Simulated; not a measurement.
# GaAs2: one candidate structure

Aim: relax GaAs2 from this start, YCd2 type (P-3m1, No. 164), and see where it ends.

Program: an electronic-structure code. Level of theory: DFT PBE, scalar-relativistic, plane waves, PAW. These are calculated values, not measurements.

### Step 1. The system as given

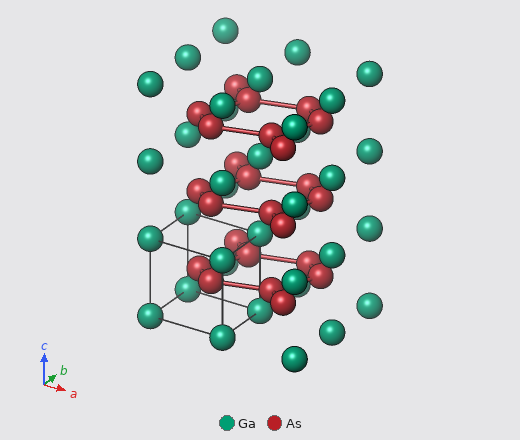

The starting structure, seen slightly off an axis (gallium teal, arsenic red). 2×2×3 cells are drawn. Atoms on the faces are drawn again on the opposite ones.

Coordinates:

```xyz
3
Lattice="4.5235 0.0000 0.0000 -2.2618 3.9175 0.0000 0.0000 0.0000 3.2439" Properties=species:S:1:pos:R:3 pbc="T T T"
Ga    0.0000    0.0000    0.0000
As    0.0000    2.6116    1.5516
As    2.2618    1.3058    1.6923
```

This is candidate A: YCd2 type (P-3m1, No. 164).

### Step 2. Probe: one point at the start (candidate A)

Input file input.yaml:

```yaml
crystal:
  lattice:
    - [4.5235050982, 0.0, 0.0]
    - [-2.2617525491, 3.9174703293, 0.0]
    - [0.0, 0.0, 3.2439135109]
  atoms:
    - { symbol: Ga, position: [0.0, 0.0, 0.0] }
    - { symbol: As, position: [0.3333333333, 0.6666666667, 0.4783] }
    - { symbol: As, position: [0.6666666667, 0.3333333333, 0.5217] }
basis:
  ecutwfc: 420
kpoints:
  mp_grid: { grid: [6, 6, 6] }
hamiltonian:
  xc: pbe
scf:
  occupations: { method: gaussian, width: 0.1 }
  lower_state_search: "off"
output:
  forces: true
  stress: true
  eigenvalues: true
```

The run is started by

```bash
$ dft run input.yaml --threads 1 --pin off --max-ram 2560MiB --backend cpu --events-out ev --progress --plain --runs-dir out
```

What it wrote, cut to the lines that bear on the results:

```text
Warning: RAYON_NUM_THREADS=1 ignored (pool sized by the plan → 1); use --threads N
[...]
Pseudopotentials: kind: paw
Pseudopotential: Ga, paw, valence charge 13, recommended cutoff 420 eV (normal), Ga.paw
Pseudopotential: As, paw, valence charge 15, recommended cutoff 420 eV (normal), As.paw
Functional definition: PBE
[...]
Crystal: 3 atoms, lattice volume = 57.484 Å³
Basis set: ecut = 420 eV, 1133 PW (Γ), exchange–correlation on 64×64×48 points (8 copies of the dense FFT grid, shifted against one another)
Bands: 26, of which v1, the nominal top of the filled ones, is band 22 counted from 1 (21 counted from 0)
Symmetry: 12 space group operations
Space group: P-3m1 (ITA 164), of the structure as read, at distance tolerance 3.9e-5 Å
k-points: 34 of 216
[...]
SCF iter   1: F=—  HF=-13494.443075 eV  |F-HF|=—  |Δ(HF+E_count)|=         —  Δρ=2.04e-3  dr2=3.20e-3  ethr=1.77e-3  ⟨swp⟩=5.4  Hψ=3558  notcnv=0
[...]
SCF iter   7: F=-13494.442227 eV  HF=-13494.442227 eV  |F-HF|=8.51e-8  |Δ(HF+E_count)|=   3.99e-8  Δρ=7.51e-6  dr2=4.83e-8  ethr=2.33e-10  ⟨swp⟩=5.1  Hψ=3496  notcnv=0
[...]
SCF converged after 7 iterations
Free energy (F): -13494.442227 eV
[...]
E sigma→0 (E₀):  -13494.438634 eV
Entropy (-TS):   -0.007187 eV (-2.396 meV/atom)
Fermi energy:    11.361472 eV
[...]
--- Forces (eV/Å), atoms counted from 1 ---
  atom   1  Ga     0.00000000     0.00000000     0.00000000
  atom   2  As     0.00000000     0.00000000     0.03328634
  atom   3  As     0.00000000    -0.00000000    -0.03328634
[...]
--- Stress (GPa, compression-positive) ---
        8.446695       0.000000       0.000000
        0.000000       8.446695      -0.000000
        0.000000      -0.000000      -1.531429
  P = ⅓ Tr σ = 5.1207 GPa (51.207 kbar)
--- Band table (eV; the first three rows and the last of 34) ---
  k-point 0: bands = ["-24.6938", "-24.6938", "-24.6538", "-24.6538", "-24.6535", "-24.6407", "-24.6407", "-24.6161", "-24.6161", "-24.6008", "-3.4393", "-3.3914", "-3.3914", "-3.3559", "-3.3559", "-3.0551", "3.5601", "7.2147", "7.2147", "7.5581", "9.3444", "9.3444", "11.0012", "15.3636", [...]
[...]
```

Run time: 2.4 s. Hardware: 1 thread of Arm Neoverse V2, shared host; peak memory 0.34 GiB.

From the probe: pressure 5.1 GPa, largest force 0.03 eV/Å, gap on this mesh none (metal). With stress or forces this large, a rough relaxation on a coarse mesh goes ahead of the careful one.

### Step 3. Coarse relaxation (candidate A)

Changes to input.yaml since step 2:

```diff
@@ -22 +22,6 @@
   eigenvalues: true
+relax:
+  adjacent_minimum: "off"
+  f_tol: 0.04
+  max_steps: 70
+  cell: { stress_tol: 0.4 }
```

The run is started by

```bash
$ dft run input.yaml --threads 1 --pin off --max-ram 2560MiB --backend cpu --events-out ev --progress --plain --runs-dir out
```

What it wrote:

```text
Warning: RAYON_NUM_THREADS=1 ignored (pool sized by the plan → 1); use --threads N
Engine: dft, aarch64-unknown-linux-gnu
[... 4 set-up lines as earlier in the session ...]
  parameter kappa = 0.804
  parameter beta = 0.06672455060314922
  exchange = pbe_x(kappa = kappa, mu = beta*pi^2/3)
  correlation = pbe_c(beta = beta)
Crystal: 3 atoms, lattice volume = 57.484 Å³
Basis set: ecut = 420 eV, 1133 PW (Γ), exchange–correlation on 64×64×48 points (8 copies of the dense FFT grid, shifted against one another)
Bands: 26, of which v1, the nominal top of the filled ones, is band 22 counted from 1 (21 counted from 0)
[... 2 set-up lines as earlier in the session ...]
k-points: 34 of 216
Non-local potential: Ga, projectors of the file, l = 0: 2, l = 1: 2, l = 2: 3, l = 3: 1
Non-local potential: As, projectors of the file, l = 0: 2, l = 1: 2, l = 2: 3, l = 3: 1
PAW form: soft (Blöchl's): semilocal exchange-correlation on the pseudo side does not see the compensation charge
PAW one-centre angular grid: Ga, 590 points (default); XC on 64 Gauss nodes
PAW one-centre angular grid: As, 590 points (default); XC on 64 Gauss nodes
Initial density: superposition of atomic densities (neutral atoms: chi_scale 0, normalization atom), corrected by the library's trained network
Initial wavefunctions: pseudopotential atomic-orbital guess
Functional: x = pbe(κ = 0.804, μ = 0.2195149727645171), c = pbe(β = 0.06672455060314922)
SCF iter   1: F=—  HF=-13494.443075 eV  |F-HF|=—  |Δ(HF+E_count)|=         —  Δρ=2.04e-3  dr2=3.20e-3  ethr=1.77e-3  ⟨swp⟩=5.4  Hψ=3558  notcnv=0
preconditioner: auto → Kerker (q_TF=auto, 2.599 Å⁻¹)  [metal: Δε(μ)=0.060 eV  Ē_g=12.783 eV  σ=0.100 eV  W_gap=0.31  n_scr=20 (ndim 8)  ℏωp=23.5 eV  f_vac=0.000  D(μ)=1.37/eV (n_scr^D=8)]
SCF iter   2: F=—  HF=-13494.442339 eV  |F-HF|=—  |Δ(HF+E_count)|=   7.36e-4  Δρ=1.31e-3  dr2=1.39e-3  ethr=7.44e-6  ⟨swp⟩=1.1  Hψ=1173  notcnv=0
SCF iter   3: F=—  HF=-13494.442392 eV  |F-HF|=—  |Δ(HF+E_count)|=   5.36e-5  Δρ=5.27e-4  dr2=1.09e-4  ethr=3.24e-6  ⟨swp⟩=2.0  Hψ=1287  notcnv=0
SCF iter   4: F=—  HF=-13494.442231 eV  |F-HF|=—  |Δ(HF+E_count)|=   1.61e-4  Δρ=1.66e-4  dr2=1.92e-5  ethr=2.53e-7  ⟨swp⟩=2.0  Hψ=1604  notcnv=0
SCF iter   5: F=—  HF=-13494.442227 eV  |F-HF|=—  |Δ(HF+E_count)|=   4.07e-6  Δρ=7.47e-5  dr2=4.18e-6  ethr=4.47e-8  ⟨swp⟩=3.0  Hψ=1710  notcnv=0
SCF iter   6: F=—  HF=-13494.442227 eV  |F-HF|=—  |Δ(HF+E_count)|=   5.23e-8  Δρ=1.71e-5  dr2=2.19e-7  ethr=9.73e-9  ⟨swp⟩=2.0  Hψ=1187  notcnv=0
SCF iter   7: F=-13494.442227 eV  HF=-13494.442227 eV  |F-HF|=8.51e-8  |Δ(HF+E_count)|=   4.01e-8  Δρ=7.51e-6  dr2=4.83e-8  ethr=2.33e-10  ⟨swp⟩=5.1  Hψ=3496  notcnv=0
SCF 1 converged in 7 iterations: F = -13494.442227 eV  dr2 = 4.83e-8
relax step   1: F+E_penalty+E_count = -13494.44222734 eV  Δ(F+E_penalty+E_count) = +0.000e0 eV  max|allowed force component| = 3.329e-2 eV/Å  Δτ_max = 0.0000 Å  P = +5.121 GPa  Ω = 57.484 Å³  (7 SCF iters, dr2 threshold 1.00e-7 eV, accepted)
Crystal: 3 atoms, lattice volume = 60.556 Å³
Basis set: ecut = 420 eV, 1205 PW (Γ), exchange–correlation on 64×64×48 points (8 copies of the dense FFT grid, shifted against one another)
Initial density: handed on by an earlier stage of this run
Initial wavefunctions: those handed on with the density
iter 1 solved again at ethr=7.28e-6 eV; its pass at ethr=3.10e-3 eV (dr2=3.13e-3 eV) is discarded
SCF iter   1: F=—  HF=-13494.646867 eV  |F-HF|=—  |Δ(HF+E_count)|=         —  Δρ=2.39e-3  dr2=3.11e-3  ethr=7.28e-6  ⟨swp⟩=2.0  Hψ=6302  notcnv=0
preconditioner: auto → Kerker (q_TF=auto, 2.577 Å⁻¹)  [metal: Δε(μ)=0.049 eV  Ē_g=12.538 eV  σ=0.100 eV  W_gap=0.26  n_scr=20 (ndim 8)  ℏωp=22.9 eV  f_vac=0.000  D(μ)=0.87/eV (n_scr^D=6)]
SCF iter   2: F=—  HF=-13494.646997 eV  |F-HF|=—  |Δ(HF+E_count)|=   1.29e-4  Δρ=1.58e-3  dr2=1.50e-3  ethr=7.24e-6  ⟨swp⟩=1.0  Hψ=884  notcnv=0
SCF iter   3: F=—  HF=-13494.647049 eV  |F-HF|=—  |Δ(HF+E_count)|=   5.23e-5  Δρ=2.36e-4  dr2=3.49e-5  ethr=3.48e-6  ⟨swp⟩=2.0  Hψ=1108  notcnv=0
SCF iter   4: F=—  HF=-13494.647052 eV  |F-HF|=—  |Δ(HF+E_count)|=   3.32e-6  Δρ=1.70e-4  dr2=7.82e-6  ethr=8.12e-8  ⟨swp⟩=2.0  Hψ=1623  notcnv=0
SCF iter   5: F=—  HF=-13494.647059 eV  |F-HF|=—  |Δ(HF+E_count)|=   7.10e-6  Δρ=6.38e-5  dr2=1.81e-6  ethr=1.82e-8  ⟨swp⟩=3.7  Hψ=1704  notcnv=0
SCF iter   6: F=-13494.647057 eV  HF=-13494.647057 eV  |F-HF|=3.77e-8  |Δ(HF+E_count)|=   2.60e-6  Δρ=1.75e-5  dr2=1.73e-7  ethr=6.98e-10  ⟨swp⟩=4.4  Hψ=4977  notcnv=0
SCF 2 converged in 6 iterations: F = -13494.647057 eV  dr2 = 1.73e-7
relax step   2: F+E_penalty+E_count = -13494.64705687 eV  Δ(F+E_penalty+E_count) = -2.048e-1 eV  max|allowed force component| = 6.611e-2 eV/Å  Δτ_max = 0.0226 Å  P = -0.195 GPa  Ω = 60.556 Å³  energy of the carried Pulay correction = -5.745e-4 eV  (6 SCF iters, dr2 threshold 3.00e-7 eV, accepted)
Crystal: 3 atoms, lattice volume = 59.736 Å³
Basis set: ecut = 420 eV, 1139 PW (Γ), exchange–correlation on 64×64×48 points (8 copies of the dense FFT grid, shifted against one another)
iter 1 solved again at ethr=4.14e-6 eV; its pass at ethr=3.10e-3 eV (dr2=1.78e-3 eV) is discarded
SCF iter   1: F=—  HF=-13494.643772 eV  |F-HF|=—  |Δ(HF+E_count)|=         —  Δρ=1.73e-3  dr2=1.95e-3  ethr=4.14e-6  ⟨swp⟩=2.2  Hψ=5954  notcnv=0
preconditioner: auto → Kerker (q_TF=auto, 2.583 Å⁻¹)  [metal: Δε(μ)=0.095 eV  Ē_g=12.602 eV  σ=0.100 eV  W_gap=0.44  n_scr=20 (ndim 8)  ℏωp=23.0 eV  f_vac=0.000  D(μ)=1.18/eV (n_scr^D=6)]
SCF iter   2: F=—  HF=-13494.643409 eV  |F-HF|=—  |Δ(HF+E_count)|=   3.63e-4  Δρ=1.12e-3  dr2=8.55e-4  ethr=4.14e-6  ⟨swp⟩=1.0  Hψ=884  notcnv=0
SCF iter   3: F=—  HF=-13494.643181 eV  |F-HF|=—  |Δ(HF+E_count)|=   2.27e-4  Δρ=2.05e-4  dr2=1.80e-5  ethr=1.99e-6  ⟨swp⟩=2.0  Hψ=1228  notcnv=0
SCF iter   4: F=—  HF=-13494.643180 eV  |F-HF|=—  |Δ(HF+E_count)|=   1.10e-6  Δρ=1.20e-4  dr2=7.22e-6  ethr=4.18e-8  ⟨swp⟩=3.0  Hψ=1785  notcnv=0
SCF iter   5: F=—  HF=-13494.643179 eV  |F-HF|=—  |Δ(HF+E_count)|=   1.06e-6  Δρ=3.68e-5  dr2=9.42e-7  ethr=1.68e-8  ⟨swp⟩=2.1  Hψ=1241  notcnv=0
SCF iter   6: F=-13494.643179 eV  HF=-13494.643179 eV  |F-HF|=3.22e-8  |Δ(HF+E_count)|=   5.56e-8  Δρ=8.91e-6  dr2=7.09e-8  ethr=6.98e-10  ⟨swp⟩=7.1  Hψ=4921  notcnv=0
SCF 3 converged in 6 iterations: F = -13494.643179 eV  dr2 = 7.09e-8
relax step   3: F+E_penalty+E_count = -13494.64317920 eV  Δ(F+E_penalty+E_count) = +3.878e-3 eV  max|allowed force component| = 1.188e-2 eV/Å  Δτ_max = 0.0349 Å  P = +0.222 GPa  Ω = 59.736 Å³  energy of the carried Pulay correction = -4.131e-4 eV  (6 SCF iters, dr2 threshold 3.00e-7 eV, rejected (line search))
Crystal: 3 atoms, lattice volume = 60.240 Å³
Basis set: ecut = 420 eV, 1169 PW (Γ), exchange–correlation on 64×64×48 points (8 copies of the dense FFT grid, shifted against one another)
iter 1 solved again at ethr=1.05e-6 eV; its pass at ethr=3.10e-3 eV (dr2=4.53e-4 eV) is discarded
SCF iter   1: F=—  HF=-13494.655203 eV  |F-HF|=—  |Δ(HF+E_count)|=         —  Δρ=7.89e-4  dr2=4.76e-4  ethr=1.05e-6  ⟨swp⟩=3.0  Hψ=5691  notcnv=0
preconditioner: auto → Kerker (q_TF=auto, 2.579 Å⁻¹)  [metal: Δε(μ)=0.038 eV  Ē_g=12.569 eV  σ=0.100 eV  W_gap=0.21  n_scr=20 (ndim 8)  ℏωp=22.9 eV  f_vac=0.000  D(μ)=0.55/eV (n_scr^D=0)]
SCF iter   2: F=—  HF=-13494.655144 eV  |F-HF|=—  |Δ(HF+E_count)|=   5.93e-5  Δρ=5.40e-4  dr2=2.39e-4  ethr=1.05e-6  ⟨swp⟩=1.0  Hψ=885  notcnv=0
SCF iter   3: F=—  HF=-13494.655095 eV  |F-HF|=—  |Δ(HF+E_count)|=   4.94e-5  Δρ=9.91e-5  dr2=5.51e-6  ethr=5.56e-7  ⟨swp⟩=2.0  Hψ=1220  notcnv=0
SCF iter   4: F=—  HF=-13494.655093 eV  |F-HF|=—  |Δ(HF+E_count)|=   1.85e-6  Δρ=5.92e-5  dr2=1.96e-6  ethr=1.28e-8  ⟨swp⟩=3.0  Hψ=1780  notcnv=0
SCF iter   5: F=—  HF=-13494.655096 eV  |F-HF|=—  |Δ(HF+E_count)|=   2.88e-6  Δρ=1.52e-5  dr2=2.46e-7  ethr=4.56e-9  ⟨swp⟩=2.0  Hψ=1277  notcnv=0
SCF iter   6: F=—  HF=-13494.655096 eV  |F-HF|=—  |Δ(HF+E_count)|=   4.27e-8  Δρ=4.80e-6  dr2=2.83e-8  ethr=5.72e-10  ⟨swp⟩=2.0  Hψ=1619  notcnv=0
SCF iter   7: F=—  HF=-13494.655096 eV  |F-HF|=—  |Δ(HF+E_count)|=   1.68e-8  Δρ=3.01e-6  dr2=5.71e-9  ethr=6.58e-11  ⟨swp⟩=2.0  Hψ=1616  notcnv=0
SCF iter   8: F=-13494.655096 eV  HF=-13494.655096 eV  |F-HF|=1.46e-11  |Δ(HF+E_count)|=  4.84e-10  Δρ=7.32e-7  dr2=3.21e-10  ethr=4.47e-12  ⟨swp⟩=5.1  Hψ=3549  notcnv=0
SCF 4 converged in 8 iterations: F = -13494.655096 eV  dr2 = 3.21e-10
relax step   4: F+E_penalty+E_count = -13494.65509570 eV  Δ(F+E_penalty+E_count) = -8.039e-3 eV  max|allowed force component| = 1.850e-2 eV/Å  Δτ_max = 0.0345 Å  P = -0.090 GPa  Ω = 60.240 Å³  energy of the carried Pulay correction = -5.123e-4 eV  (8 SCF iters, accepted)
Initial wavefunctions: pseudopotential atomic-orbital guess (no wavefunctions were taken with the density)
iter 1 solved again at ethr=2.61e-8 eV; its pass at ethr=3.10e-3 eV (dr2=1.12e-5 eV) is discarded
SCF iter   1: F=—  HF=-13494.654228 eV  |F-HF|=—  |Δ(HF+E_count)|=         —  Δρ=6.67e-4  dr2=6.06e-6  ethr=2.61e-8  ⟨swp⟩=3.0  Hψ=5451  notcnv=0
preconditioner: auto → Kerker (q_TF=auto, 2.579 Å⁻¹)  [metal: Δε(μ)=0.037 eV  Ē_g=12.570 eV  σ=0.100 eV  W_gap=0.20  n_scr=20 (ndim 8)  ℏωp=22.9 eV  f_vac=0.000  D(μ)=0.55/eV (n_scr^D=0)]
SCF iter   2: F=—  HF=-13494.655374 eV  |F-HF|=—  |Δ(HF+E_count)|=   1.15e-3  Δρ=3.39e-4  dr2=1.58e-6  ethr=1.41e-8  ⟨swp⟩=2.0  Hψ=999  notcnv=0
SCF iter   3: F=—  HF=-13494.655765 eV  |F-HF|=—  |Δ(HF+E_count)|=   3.92e-4  Δρ=1.21e-5  dr2=4.10e-9  ethr=3.68e-9  ⟨swp⟩=2.0  Hψ=1067  notcnv=0
SCF iter   4: F=-13494.655766 eV  HF=-13494.655766 eV  |F-HF|=1.15e-9  |Δ(HF+E_count)|=   4.56e-7  Δρ=2.03e-6  dr2=1.04e-9  ethr=4.47e-12  ⟨swp⟩=4.5  Hψ=3304  notcnv=0
SCF 5 converged in 4 iterations: F = -13494.655766 eV  dr2 = 1.04e-9
relax step   5: F+E_penalty+E_count = -13494.65576578 eV  Δ(F+E_penalty+E_count) = -6.701e-4 eV  max|allowed force component| = 1.849e-2 eV/Å  Δτ_max = 0.0000 Å  P = -0.079 GPa  Ω = 60.240 Å³  stress off target by 1.14e-1 GPa  SCF on the basis re-selected at this cell (its energy is not comparable with the rows above)  (4 SCF iters)
basis re-selected at this cell: Δ(F+E_penalty+E_count) = -6.701e-4 eV, ΔP = +0.011 GPa vs the last step (what re-selecting the basis moved, of the pressure what is left beyond the Pulay correction that the steps carried, after the strain that the cell walked since its last selection, with what the two solves' SCF thresholds leave and, on support functions, any second-order correction that the steps lacked; it is no measure of the basis error at this ecutwfc). This SCF's stress stands 1.14e-1 GPa from its target on what of the cell is left free (relax.cell.stress_tol is 4.00e-1 GPa) and its largest allowed force component is 1.85e-2 eV/Å (relax.f_tol is 4.00e-2 eV/Å): within both
SCF converged after 4 iterations
Free energy (F): -13494.655766 eV
Harris-Foulkes:  -13494.655766 eV  (|F-HF|=1.15e-9)
Internal energy: -13494.653036 eV  (E = F + TS)
E sigma→0 (E₀):  -13494.654401 eV
Entropy (-TS):   -0.002730 eV (-0.910 meV/atom)
Fermi energy:    10.702575 eV
--- Per-component energies (eV) ---
  E_band       = -481.811644
  E_kinetic    = 317.487642
  E_local      = -4877.592783  (includes V_loc(G=0)·N_el)
  E_nonlocal   = -920.677510
  E_hartree    = 2575.486204
  E_xc         = -227.688944
  E_vxc        = -216.151879  (∫ρ·V_xc dr)
  E_paw        = -5652.365417  (= ΣΔE_a)
  E_vpaw       = 64.152430  (= ΣTr[D̂ρ^β])
  E_aug_tail   = -0.000086  (compensation charges beyond the density's cutoff)
  E_ewald      = -4709.302141
  E_smearing   = -0.002730  (= −TS)
  E_closure    = -0.000000  (closes the sum)
  Σ components = -13494.655766   (vs F -13494.655766, Δ=0.00e0)
--- Forces (eV/Å), atoms counted from 1 ---
  atom   1  Ga     0.00000000     0.00000000     0.00000000
  atom   2  As     0.00000000    -0.00000000     0.01848970
  atom   3  As    -0.00000000     0.00000000    -0.01848970
  max |Σ_I F_I| component: 3.47e-18 eV/Å
--- Stress (GPa, compression-positive) ---
       -0.113682       0.000000       0.000000
        0.000000      -0.113682       0.000000
        0.000000       0.000000      -0.009139
  P = ⅓ Tr σ = -0.0788 GPa (-0.788 kbar)
--- Band table (eV; the first three rows and the last of 34) ---
  k-point 0: bands = ["-25.3476", "-25.3476", "-25.3210", "-25.3210", "-25.3087", "-25.2969", "-25.2969", "-25.2811", "-25.2811", "-25.2761", "-4.2291", "-4.1424", "-4.1424", "-4.0919", "-4.0919", "-3.2564", "1.9900", "6.1996", "6.5982", "6.5982", "8.3632", "8.3632", "12.0191", "15.8020", "16.9109", "18.9289"]
  k-point 1: bands = ["-25.3474", "-25.3474", "-25.3209", "-25.3209", "-25.3023", "-25.2990", "-25.2990", "-25.2829", "-25.2829", "-25.2694", "-4.1842", "-4.1378", "-4.1378", "-4.1130", "-4.1130", "-2.8966", "2.3229", "6.2886", "6.8968", "6.8968", "8.8114", "8.8114", "9.6067", "13.6942", "17.3821", "17.9639"]
  k-point 2: bands = ["-25.3470", "-25.3470", "-25.3205", "-25.3205", "-25.3032", "-25.3032", "-25.2894", "-25.2863", "-25.2863", "-25.2561", "-4.1547", "-4.1547", "-4.1288", "-4.1288", "-4.0947", "-1.9470", "3.1853", "4.9796", "7.6298", "7.6298", "8.8542", "10.1037", "10.1037", "10.7018", "13.7482", "15.3095"]
  k-point 33: bands = ["-25.3653", "-25.3381", "-25.3381", "-25.3074", "-25.3015", "-25.2967", "-25.2967", "-25.2860", "-25.2614", "-25.2614", "-4.1940", "-4.1940", "-4.1235", "-4.1235", "-4.0425", "0.6794", "0.6794", "5.6032", "6.2883", "6.2883", "6.6971", "11.3845", "11.3845", "12.2111", "14.8328", "14.8328"]
--- Relaxed structure (4 steps of the walk, 3 accepted, 1 SCFs on fresh bases) ---
  F+E_penalty+E_count = -13494.65576578 eV   max|allowed force component| = 1.849e-2 eV/Å   (the final SCF, on the basis selected at the relaxed cell)
  cell:  # Å, volume = 60.2400 Å³
    - [4.766506839714136, 0.0, 0.0]
    - [-2.383253419857068, 4.127916010504723, 5.21312627668015e-33]
    - [0.0, 4.3167986842699457e-33, 3.061639272762516]
  atoms:
    - { symbol: Ga, position: [-3.8237571351049634e-35, -7.647514270209927e-35, 3.2944368572595385e-83] }
    - { symbol: As, position: [0.33333333333333337, 0.6666666666666667, 0.4958804115991566] }
    - { symbol: As, position: [0.6666666666666665, 0.33333333333333337, 0.5041195884008434] }
```

Wall time 14 s (1 thread of Arm Neoverse V2, shared host); peak memory 0.36 GiB.

Step by step:

```
step  energy from step 1 (eV/cell)  largest force component (eV/Å)  pressure (GPa)  volume (Å³)
   1                        0.0000                          0.0333            5.12        57.48
   2                       -0.2048                          0.0661           -0.20        60.56
   3                       -0.2010                          0.0119            0.22        59.74
   4                       -0.2129                          0.0185           -0.09        60.24
   5                       -0.2135                          0.0185           -0.08        60.24
```

Step 1 is the start. Step 5 repeats the geometry before it on a plane-wave basis chosen anew for that cell, so its energy need not be comparable with the rows above. Step 3 was tried and not accepted.

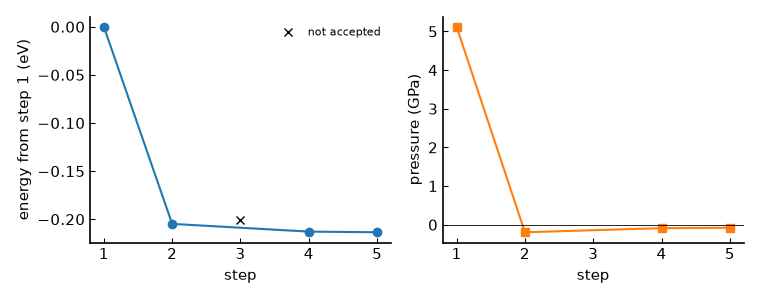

Energy and pressure along the relaxation.

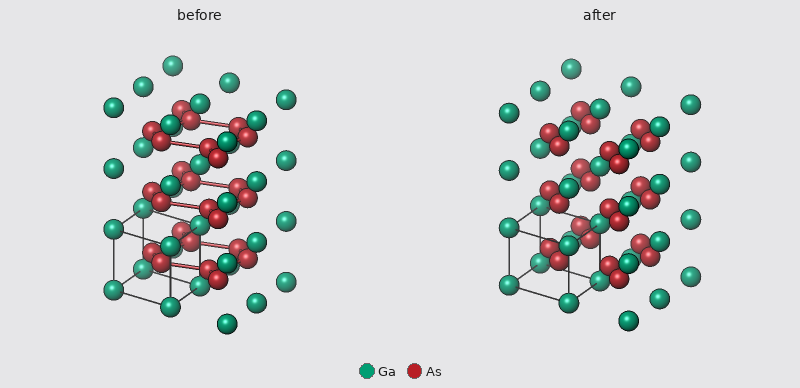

Before and after, at one scale.

|  | before | after | change |
| --- | --- | --- | --- |
| a (Å) | 4.524 | 4.767 | +5.4 % |
| b (Å) | 4.524 | 4.767 | +5.4 % |
| c (Å) | 3.244 | 3.062 | -5.6 % |
| volume (Å³/atom) | 19.16 | 20.08 | +4.8 % |
| shortest distance (Å) | 2.615 | 2.752 | +5.2 % |
| space group (0.01 Å) | P-3m1 | P-3m1 | same |

Forces and stress were held to the start's 12 operations: a distortion of lower symmetry was not tested.

(Continued in part 2 of 2.)
